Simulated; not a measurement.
```xyz
11

C    -0.7947    0.2597   -1.0038
C     0.0500   -0.6417   -0.1256
C     0.7507    0.0463    1.0249
Cl   -0.4091    0.7718    2.1622
Cl    1.9039    1.2742    0.4532
H    -0.1889    1.0420   -1.4637
H    -1.5895    0.7375   -0.4290
H    -1.2574   -0.3232   -1.8017
H     0.8293   -1.1313   -0.7183
H    -0.5652   -1.4342    0.3121
H     1.3361   -0.6581    1.6102
```

Geometry: PBE0-D4/def2-TZVP.

These are results of RKS PBE0-D4/def2-TZVPP, not measurements.

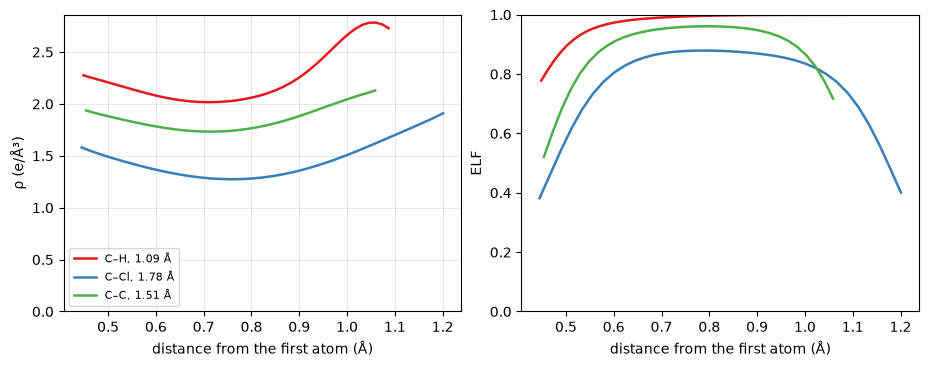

C₃H₆Cl₂ (SMILES CCC(Cl)Cl). Total electron density and electron localisation function along straight lines between neighbouring atoms. The curves leave out the atomic cores.

Q: What kind of bonding do the profiles show?

A: C–H (1.09 Å): the density is about 2.2 e/Å³ at the midpoint; the ELF climbs to about 1 towards the hydrogen, as it does in any bond to H: an ordinary covalent bond to hydrogen.
C–Cl (1.78 Å): the density is about 1.3 e/Å³ at the midpoint; the ELF peaks at about 0.90 between the atoms, as expected for a shared electron pair.
C–C (1.51 Å): the density is about 1.7 e/Å³ at the midpoint; the ELF peaks at about 0.95 between the atoms (a shared electron pair).

A run of the PBE0-D4/def2-TZVPP single point behind this (11 atoms in its input) took 3.3 s on 4 threads of Arm Neoverse V1. Launch command: `dft run in.yaml --threads 4 --pin off --events-out ev --progress --plain --max-ram 10444MiB`. The host was shared, and the program was a development build.
